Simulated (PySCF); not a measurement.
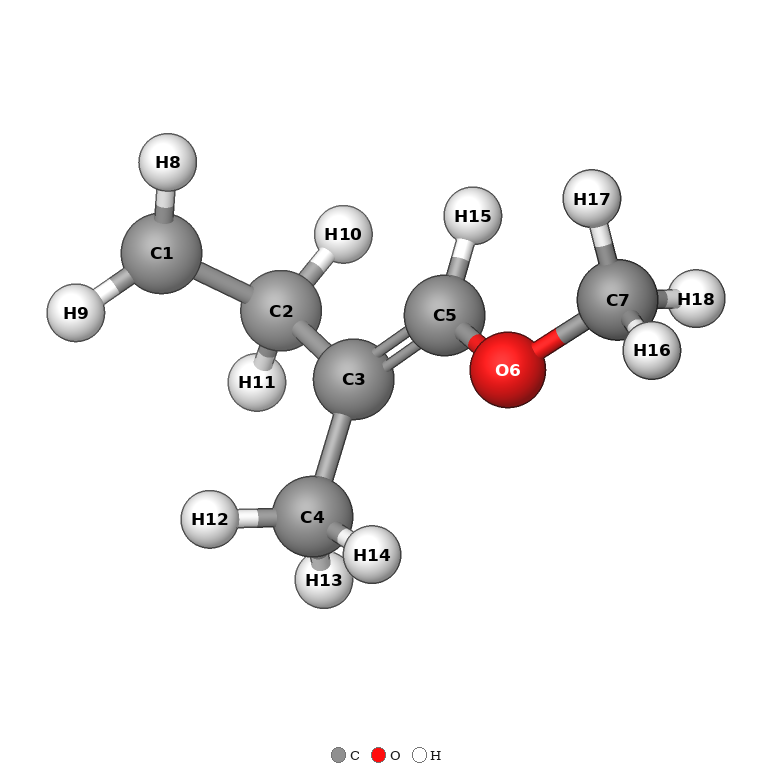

Charge 0, doublet. Computed geometry: GFN2-xTB optimisation. No frequency run is at hand to confirm it as a minimum. Computed with UKS B3LYP, pcH-1 on C H O, non-relativistic (PySCF 2.14.0). Fermi-contact and spin-dipolar terms alone, no spin-orbit part.

> Which nucleus has the largest dipolar (anisotropic) hyperfine coupling?

13C at C1: principal values −80.2, −79.4, 159.6 MHz.

List the isotropic and dipolar parts for the nuclei with the largest dipolar parts, one of each equivalent set.

| atom | isotope | a_iso (MHz) | dipolar part (MHz) |
| --- | --- | --- | --- |
| C1 | 13C | 96.7 | −80.2, −79.4, 159.6 |
| H8 | 1H | −57.2 | −38.3, −0.7, 39.0 |
| H9 | 1H | −60.0 | −38.6, −0.2, 38.9 |
| C3 | 13C | 76.2 | −10.3, −4.5, 14.8 |
| C5 | 13C | 3.8 | −5.7, −4.4, 10.1 |
| H11 | 1H | 23.6 | −5.2, −4.4, 9.5 |
| H10 | 1H | 29.7 | −5.5, −4.1, 9.5 |
| O6 | 17O | −3.6 | −5.6, 2.6, 3.0 |

Timing: the PySCF run behind this (18 atoms in its input) took 61 s of wall time on one thread of Arm Neoverse V2, with a peak memory of 0.97 GiB. The host was shared, so the time is rough.
